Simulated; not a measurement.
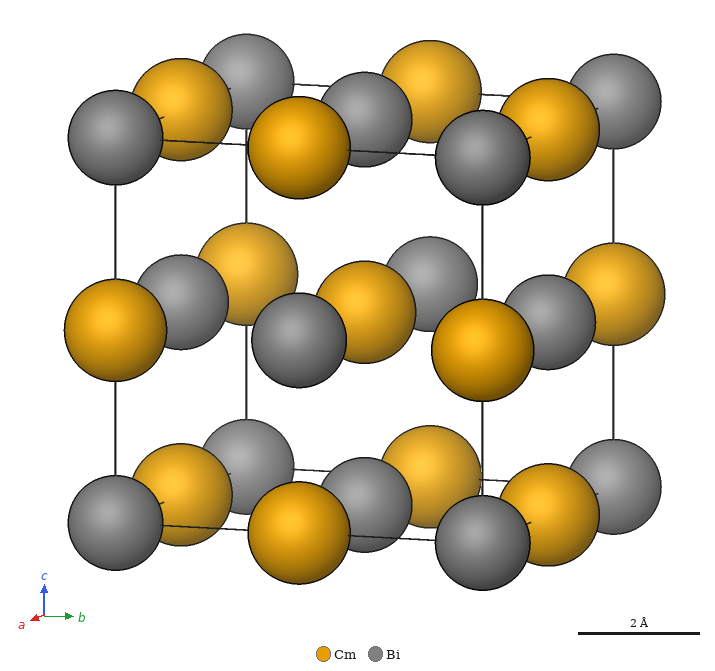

Spheres-only drawing of the structure, looking slightly off an axis. The parallelepiped is the conventional unit cell.

Question: Work out the formula from the picture.

Answer: CmBi. The cell holds 4 Cm, 4 Bi, counting shared atoms by their share.

Question: What lattice type does the structure have?

Answer: Face-centred cubic.

Question: Identify the space group.

Answer: Fm-3m (No. 225), with Cm on 4b and Bi on 4a.

Question: What structure family is shown?

Answer: Rock salt (NaCl type).

The structure was taken from a structure type known for this compound. Earlier steps of the study may have refined or changed the cell and positions. A calculation with the program used it as input.

Cost: a run of the r2SCAN single point behind this (4 atoms in its input) took 2.4 min on 2 threads (processor not recorded). The program was a development build.
